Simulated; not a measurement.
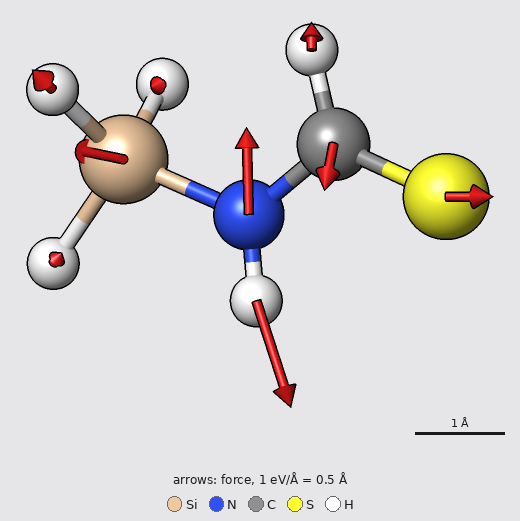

Starting geometry of CH₅NSSi (coarse preliminary run) with the computed forces as red arrows. Style: ball-and-stick. Shown at a tilt.

The start comes from a force field.

These are results of RKS PBE-D4/def2-SVP, not measurements. Set-up: force threshold 0.03 eV/Å; at most 200 steps.

Is this structure relaxed? If not, where do the atoms go?

Answer. It isn't relaxed: the largest force vector, on an H atom, is 2.59 eV/Å. The final displacements follow the starting forces only in part (cosine between the two patterns 0.49). The atom that moves furthest after the best rigid fit is an H atom (0.13 Å). By element the largest moves are H 0.13 Å, Si 0.09 Å, S 0.09 Å, C 0.06 Å, N 0.04 Å. Among the contacts that change: N–Si 1.713 → 1.786 Å, H–N 0.976 → 1.029 Å, H–Si 1.458 → 1.503 Å, H–Si 1.532 → 1.502 Å. Among the angles between lasting bonds that change: C–N–H 120.4° → 113.1°, H–Si–H 106.9° → 111.0°, Si–N–H 117.2° → 121.2°. After 4 accepted moves (5 points after the start) the energy has fallen by 27.4 kJ/mol. Largest force component: 2.3 eV/Å at the start, 0.023 eV/Å at the end. The line search rejected the trial step at point 2 of the run, counted from 0.

Time and hardware: the run behind this (9 atoms in its input) took 11 s (wall time) on 2 threads of Arm Neoverse V2. Command: `dft run in.yaml --threads 2 --pin off --events-out ev --progress --plain --max-ram 4352MiB`. The host was shared, so the time is rough. The program was a development build.
